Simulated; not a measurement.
## Electronic structure of C2H9NOSi (SMILES C[SiH2]C(N)O) in real space

The calculation's input:

```
crystal:
  periodic: [false, false, false]
  atoms:
    - {symbol: C, position_ang: [-0.522685, 2.054151, 0.611449]}
    - {symbol: Si, position_ang: [0.248042, 0.368360, 0.826185]}
    - {symbol: C, position_ang: [-0.208047, -0.851998, -0.563559]}
    - {symbol: N, position_ang: [0.545370, -2.089907, -0.545236]}
    - {symbol: O, position_ang: [0.020038, -0.171589, -1.783126]}
    - {symbol: H, position_ang: [-1.612959, 1.990019, 0.640666]}
    - {symbol: H, position_ang: [-0.201536, 2.740355, 1.398405]}
    - {symbol: H, position_ang: [-0.232787, 2.471768, -0.354865]}
    - {symbol: H, position_ang: [-0.178289, -0.255207, 2.113690]}
    - {symbol: H, position_ang: [1.737938, 0.452232, 0.835341]}
    - {symbol: H, position_ang: [-1.268772, -1.136345, -0.478910]}
    - {symbol: H, position_ang: [0.112526, -2.791591, 0.038859]}
    - {symbol: H, position_ang: [1.503092, -1.958130, -0.242591]}
    - {symbol: H, position_ang: [0.045068, -0.851220, -2.467606]}
basis:
  gaussian: {orbitals: def2-TZVPP}
hamiltonian: {xc: pbe0, dispersion: d4}
output: {orbitals: {seedname: orbitals}}
```

Command:

```sh
dft run in.yaml --threads 4 --pin off --events-out ev --progress --plain --max-ram 10444MiB
```

Geometry: PBE0-D4/def2-TZVP.

Theory: RKS PBE0-D4/def2-TZVPP.

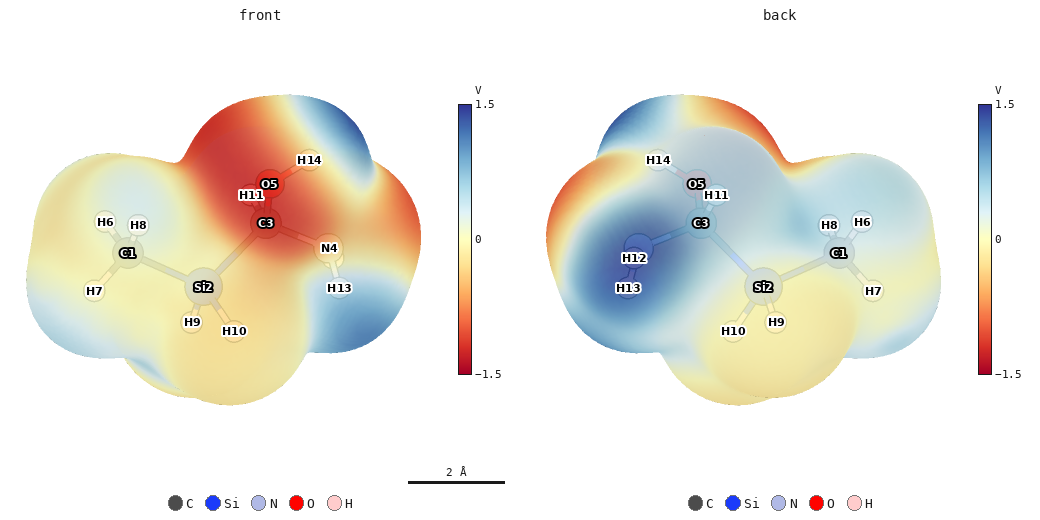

Figure 1. The electrostatic potential painted on the density surface at 0.001 e/bohr³, seen from the front and from behind; the colour scale runs from red (negative) to blue (positive).

> Where is the surface potential most negative and most positive?

The most negative region (about −1.2 V, or −28 kcal/mol for a unit charge) lies over O5, the most positive (about +1.3 V, or +30 kcal/mol for a unit charge) over H12 and H14. O5 is a likely acceptor of a hydrogen bond.

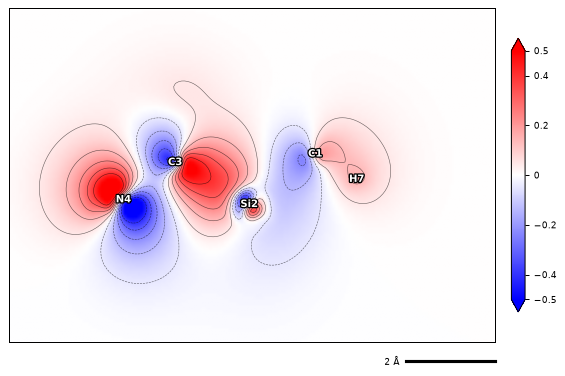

Figure 2. The HOMO on the plane of atoms C1, Si2 and C3 (values in Å⁻³ᐟ²; the overall sign is arbitrary).

> Describe this orbital and give its energy.

By Hirshfeld shares it lies mainly on N4 (about 40 %), C3 (about 15 %), O5 (about 15 %) and Si2 (about 10 %). Its energy is −6.82 eV.

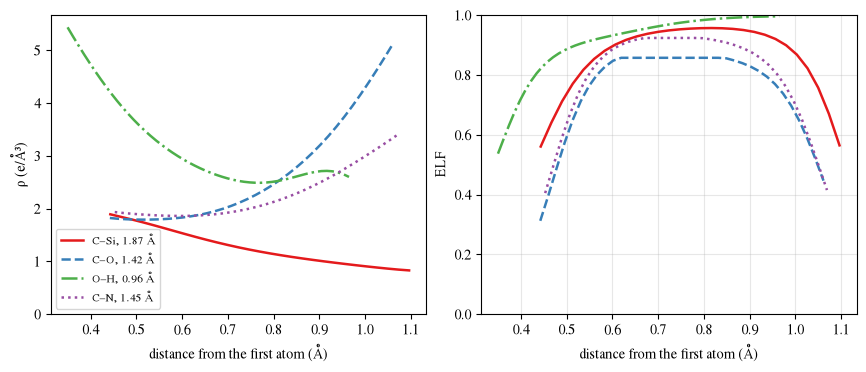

Figure 3. Total electron density and ELF along straight lines between neighbouring atoms. The curves leave out the atomic cores.

> What kind of bonding do the profiles show?

C–Si (1.87 Å): ρ at the midpoint is about 0.97 e/Å³; the ELF peaks at about 0.95 between the atoms; localised, covalent bonding.
C–O (1.42 Å): the density is about 2.1 e/Å³ at the midpoint, with its minimum of 1.8 e/Å³ about 0.5 Å from C; the ELF peaks at about 0.85 between the atoms, as expected for a polar covalent bond.
O–H (0.96 Å): ρ at the midpoint is about 3.8 e/Å³; the ELF climbs to about 1 towards the hydrogen, as it does in any bond to H; an ordinary covalent bond to hydrogen.
C–N (1.45 Å): ρ is about 2 e/Å³ halfway; the ELF peaks at about 0.90 between the atoms: localised, covalent bonding.

Run time: the PBE0-D4/def2-TZVPP single point behind this (14 atoms in its input) needed 3.3 s on 4 threads of Arm Neoverse V2. The host was shared with other jobs. The program was a development build.
